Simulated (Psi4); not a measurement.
# C2H2S (ethynethiol) at 4 levels

We compute a comparison of 4 runs (B3LYP/6-31G*, PBE0/def2-SVP, BP86/6-311G**, MP2/aug-cc-pVDZ) of C2H2S (ethynethiol). 

The calculation is run with Psi4 1.11.

6 further runs of the same task are left out: 3 that didn't finish, 3 set aside as unsound or not needed.

## 1. Starting point

C2H2S: 5 atoms, total charge 0, spin state singlet. SMILES: `C#CS`. The coordinates come from a PBE0-D4/def2-TZVP relaxation.

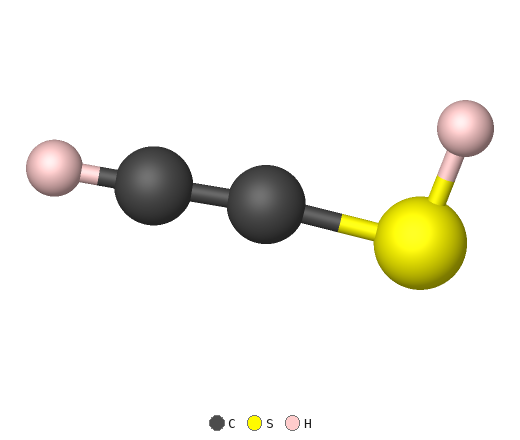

The structure, seen from a chosen angle (carbon dark grey, sulfur yellow, hydrogen pink).

## 2. Energy and forces at B3LYP/6-31G(d) (spherical functions) (run 1)

c2h2s.dat reads:

```
memory 1600 mb

molecule geom {
  0 1
  C     -1.196800    -0.342000     0.001900
  C      0.000700    -0.223700     0.026100
  S      1.678900    -0.197600     0.083400
  H     -2.256800    -0.433400    -0.021800
  H      1.823900     1.123100    -0.131000
  symmetry c1
  no_reorient
  no_com
}

set puream true
set e_convergence 1e-09
set d_convergence 1e-08
set scf_type pk
set dft_radial_points 99
set dft_spherical_points 590

result, w = gradient('b3lyp/6-31G*', return_wfn=True)
oeprop(w, 'DIPOLE', 'LOWDIN_CHARGES', 'MAYER_INDICES')
```

Started as:

```bash
$ psi4 -i c2h2s.dat -o c2h2s.out -n 1
```

c2h2s.out:

```text
[...]
  Running in c1 symmetry.
[...]
  Nuclear repulsion =   78.999381575899974
[...]
  Multiplicity = 1
[...]
  Nalpha       = 15
  Nbeta        = 15
[...]
    Number of basis functions: 50
[...]
   @RKS iter   1:  -475.33040177952216   -1.61785e-01   1.07943e-02 ADIIS/DIIS
[...]
   @RKS iter  11:  -475.50975236987887   -5.11591e-13   4.38686e-09 DIIS
[...]
    Orbital Energies [Eh]
    ---------------------
    Doubly Occupied:
       1A    -88.897281     2A    -10.206104     3A    -10.184778
       4A     -7.974858     5A     -5.939237     6A     -5.935314
       7A     -5.928487     8A     -0.816318     9A     -0.721356
      10A     -0.544303    11A     -0.487498    12A     -0.401421
      13A     -0.341360    14A     -0.282734    15A     -0.237336
[...]
  @RKS Final Energy:  -475.50975236987887
   => Energetics <=
    Nuclear Repulsion Energy =             78.9993815758999745
    One-Electron Energy =                -809.7753128957318722
    Two-Electron Energy =                 285.3135242543822869
    DFT Exchange-Correlation Energy =     -30.0473453044292427
    Empirical Dispersion Energy =           0.0000000000000000
    VV10 Nonlocal Energy =                  0.0000000000000000
    Total Energy =                       -475.5097523698788677
[...]
  -Total Gradient:
     Atom            X                  Y                   Z
    ------   -----------------  -----------------  -----------------
       1        0.013854248315     0.001824912887     0.000206460366
       2       -0.002275850877     0.000200379535    -0.000120238869
       3       -0.010583813690     0.001850657873    -0.000694886662
       4        0.001413993514    -0.000169007292     0.000080191155
       5       -0.002408951011    -0.003706816997     0.000528438319
[...]
```

Run time: 6 s. Hardware: 1 thread of Intel Xeon 6975P-C (Granite Rapids), shared host; peak memory 0.58 GiB.

## 3. Energy and gradient at PBE0/def2-SVP (run 2)

calc.inp reads:

```
memory 1600 MB

molecule geom {
  C     -1.196800    -0.342000     0.001900
  C      0.000700    -0.223700     0.026100
  S      1.678900    -0.197600     0.083400
  H     -2.256800    -0.433400    -0.021800
  H      1.823900     1.123100    -0.131000
  units angstrom
  symmetry c1
  no_reorient
  no_com
}

set basis def2-SVP
set reference rks
set puream true
set e_convergence 1e-09
set d_convergence 1e-08
set scf_type pk
set dft_radial_points 99
set dft_spherical_points 590

E, wfn = gradient('pbe0', return_wfn=True)
oeprop(wfn, 'LOWDIN_CHARGES', 'WIBERG_LOWDIN_INDICES', 'MAYER_INDICES', title='PBE0')
print_variables()
```

Started as:

```bash
$ psi4 -n 1 calc.inp calc.out
```

calc.out:

```text
[...]
  Running in c1 symmetry.
[...]
  Nuclear repulsion =   78.999381575899974
[...]
  Multiplicity = 1
[...]
  Nalpha       = 15
  Nbeta        = 15
[...]
    Number of basis functions: 56
[...]
   @RKS iter   1:  -474.91075160845008   -1.60145e-01   9.97661e-03 ADIIS/DIIS
[...]
   @RKS iter  11:  -475.10197181123209   -1.87583e-12   4.90840e-09 DIIS
[...]
    Orbital Energies [Eh]
    ---------------------
    Doubly Occupied:
       1A    -89.042264     2A    -10.260454     3A    -10.240943
       4A     -8.042491     5A     -5.985118     6A     -5.981174
       7A     -5.974665     8A     -0.835875     9A     -0.740054
      10A     -0.555332    11A     -0.500972    12A     -0.414783
      13A     -0.359891    14A     -0.301386    15A     -0.251996
[...]
  @RKS Final Energy:  -475.10197181123209
   => Energetics <=
    Nuclear Repulsion Energy =             78.9993815758999745
    One-Electron Energy =                -809.3875663209679487
    Two-Electron Energy =                 283.2434540992983329
    DFT Exchange-Correlation Energy =     -27.9572411654624631
    Empirical Dispersion Energy =           0.0000000000000000
    VV10 Nonlocal Energy =                  0.0000000000000000
    Total Energy =                       -475.1019718112320902
[...]
  -Total Gradient:
     Atom            X                  Y                   Z
    ------   -----------------  -----------------  -----------------
       1        0.014765049710     0.001159085653     0.000351988949
       2       -0.016063645061    -0.001331712061    -0.000372661245
       3       -0.005949790914     0.003409601734    -0.000783655245
       4        0.008055159766     0.000762123673     0.000168393038
       5       -0.000806621083    -0.003998991954     0.000635922114
[...]
```

Run time: 6.6 s. Hardware: 1 thread of Intel Xeon 6975P-C (Granite Rapids), shared host; peak memory 0.61 GiB.

## 4. Energy and gradient at BP86/6-311G(d,p) (run 3)

c2h2s.xyz reads:

```xyz
5
C2H2S
C     -1.196800    -0.342000     0.001900
C      0.000700    -0.223700     0.026100
S      1.678900    -0.197600     0.083400
H     -2.256800    -0.433400    -0.021800
H      1.823900     1.123100    -0.131000
```

c2h2s.py reads:

```python
import psi4

psi4.set_memory('1600 MB')
psi4.set_num_threads(1)
psi4.set_output_file('psi4.out', False)

with open('c2h2s.xyz') as f:
    atoms = ''.join(f.readlines()[2:])
geom = psi4.geometry('0 1\n' + atoms + 'symmetry c1')

options = {'basis': '6-311G**', 'puream': True, 'e_convergence': 1e-09, 'd_convergence': 1e-08, 'scf_type': 'pk', 'dft_radial_points': 99, 'dft_spherical_points': 590}
psi4.set_options(options)

E = psi4.gradient('bp86')
print('gradient / Eh bohr^-1')
print(E.np.round(6))
```

Started as:

```bash
$ python c2h2s.py
```

psi4.out:

```text
[...]
  Running in c1 symmetry.
[...]
  Nuclear repulsion =   78.999381575899974
[...]
  Multiplicity = 1
[...]
  Nalpha       = 15
  Nbeta        = 15
[...]
    Number of basis functions: 74
[...]
   @RKS iter   1:  -475.24970944008754    8.77746e-03   1.13413e-02 ADIIS/DIIS
[...]
   @RKS iter  12:  -475.59044838270330   -7.21911e-12   9.20593e-09 DIIS
[...]
    Orbital Energies [Eh]
    ---------------------
    Doubly Occupied:
       1A    -88.127235     2A     -9.921459     3A     -9.896954
       4A     -7.719741     5A     -5.742182     6A     -5.737671
       7A     -5.730166     8A     -0.753855     9A     -0.663128
      10A     -0.497344    11A     -0.448309    12A     -0.369375
      13A     -0.312360    14A     -0.260330    15A     -0.215714
[...]
  @RKS Final Energy:  -475.59044838270330
   => Energetics <=
    Nuclear Repulsion Energy =             78.9993815758999745
    One-Electron Energy =                -809.8385919114075477
    Two-Electron Energy =                 292.5266883441521486
    DFT Exchange-Correlation Energy =     -37.2779263913478829
    Empirical Dispersion Energy =           0.0000000000000000
    VV10 Nonlocal Energy =                  0.0000000000000000
    Total Energy =                       -475.5904483827033005
[...]
  -Total Gradient:
     Atom            X                  Y                   Z
    ------   -----------------  -----------------  -----------------
       1        0.021587565959     0.002858784122     0.000317243119
       2       -0.013998760535    -0.002651633324    -0.000074652058
       3       -0.010389334312     0.008070735568    -0.001722902530
       4        0.004325767552     0.000199787166     0.000125689458
       5       -0.001525475249    -0.008477692578     0.001354620176
[...]
```

On the terminal:

```text
gradient / Eh bohr^-1
[[ 2.1588e-02  2.8590e-03  3.1700e-04]
 [-1.3999e-02 -2.6520e-03 -7.5000e-05]
 [-1.0389e-02  8.0710e-03 -1.7230e-03]
 [ 4.3260e-03  2.0000e-04  1.2600e-04]
 [-1.5250e-03 -8.4780e-03  1.3550e-03]]
```

Wall time 7.5 s (1 thread of Intel Xeon 6975P-C (Granite Rapids), shared host); peak memory 0.74 GiB.

## 5. The energy at MP2/aug-cc-pVDZ (run 4)

c2h2s.xyz is that of step 4.

run.py reads:

```python
import numpy as np
from ase.calculators.psi4 import Psi4
from ase.io import read

a = read('c2h2s.xyz')
calc = Psi4(atoms=a, method='mp2', basis='aug-cc-pVDZ', memory='1600MB', num_threads=1, charge=0, multiplicity=1, label='calc', reference='rhf')
calc.psi4.set_options({'scf_type': 'direct', 'freeze_core': True, 'mp2_type': 'conv'})
a.calc = calc

print(f'energy: {a.get_potential_energy():.6f} eV')
```

Started as:

```bash
$ python run.py
```

calc.dat:

```text
[...]
  Running in c1 symmetry.
[...]
  Nuclear repulsion =   78.999381575899974
[...]
  Multiplicity = 1
[...]
  Nalpha       = 15
  Nbeta        = 15
[...]
    Number of basis functions: 91
[...]
   @DF-RHF iter   1:  -474.26795333735282   -6.03671e-01   3.90660e-03 DIIS/ADIIS
[...]
   @RHF iter  21:  -474.36154299478505   -2.10321e-12   4.60930e-09 DIIS
[...]
  @RHF Final Energy:  -474.36154299478505
   => Energetics <=
    Nuclear Repulsion Energy =             78.9993815758999745
    One-Electron Energy =                -809.0665823564427228
    Two-Electron Energy =                 255.7056577857576940
    Total Energy =                       -474.3615429947850544
[...]
 Multipole Moments:
 ------------------------------------------------------------------------------------
     Multipole            Electronic (a.u.)      Nuclear  (a.u.)        Total (a.u.)
 ------------------------------------------------------------------------------------
 L = 1.  Multiply by 2.5417464519 to convert [e a0] to [Debye]
 Dipole X            :          1.5269226           -1.6366175           -0.1096950
 Dipole Y            :         -0.7119636            1.0482953            0.3363316
 Dipole Z            :          0.1744729           -0.2344416           -0.0599687
 Magnitude           :                                                    0.3588150
[...]
	SCS-MP2 Total Energy (a.u.)        :  -474.75485903735932
	SOS-MP2 Total Energy (a.u.)        :  -474.75095445467912
	SCSN-MP2 Total Energy (a.u.)       :  -474.54032015350890
[...]
	SOS-PI-MP2 Total Energy (a.u.)     :  -474.78090918236325
[...]
	MP2 Total Energy (a.u.)            :  -474.76266820271974
[...]
```

On the terminal:

```text
energy: -12918.950234 eV
```

Run time: 14 s. Hardware: 1 thread of Intel Xeon 6975P-C (Granite Rapids), shared host; peak memory 0.55 GiB.

## 6. The series

```tsv
run	level	properties	task	energy (Eh)	dipole moment (D)	HOMO energy (eV)	LUMO energy (eV)	wall time
1	B3LYP/6-31G* (spherical functions)	(dipole, lowdin, mayer)	gradient	-475.509752	0.98	-6.46	-0.08	6 s
2	PBE0/def2-SVP	(lowdin, wiberg, mayer)	gradient	-475.101972	1.00	-6.86	0.03	6.6 s
3	BP86/6-311G**	–	gradient	-475.590448	0.95	-5.87	-1.21	7.5 s
4	MP2/aug-cc-pVDZ	–	energy	-474.762668	–	-9.55	0.95	14 s
```

## 7. Summary of results

```
                                          quantity          value
                               run 4: total energy  -474.76267 Eh
        run 4: HOMO energy (Hartree–Fock orbitals)       -9.55 eV
        run 4: LUMO energy (Hartree–Fock orbitals)        0.95 eV
      run 4: HOMO–LUMO gap (Hartree–Fock orbitals)       10.51 eV
run 4: correlation energy (7 core orbitals frozen)     -401.1 mEh
```

In words: Over runs 1, 2, 3 the dipole moment (its size) runs from 0.95 D (BP86/6-311G**) to 1.00 D (PBE0/def2-SVP). The two ends differ in method and basis. Over runs 1, 2, 3 the HOMO–LUMO gap runs from 4.66 eV (BP86/6-311G**) to 6.89 eV (PBE0/def2-SVP). Totals of different functionals can't be ranked against each other. All runs together took 34 s, the longest 14 s.
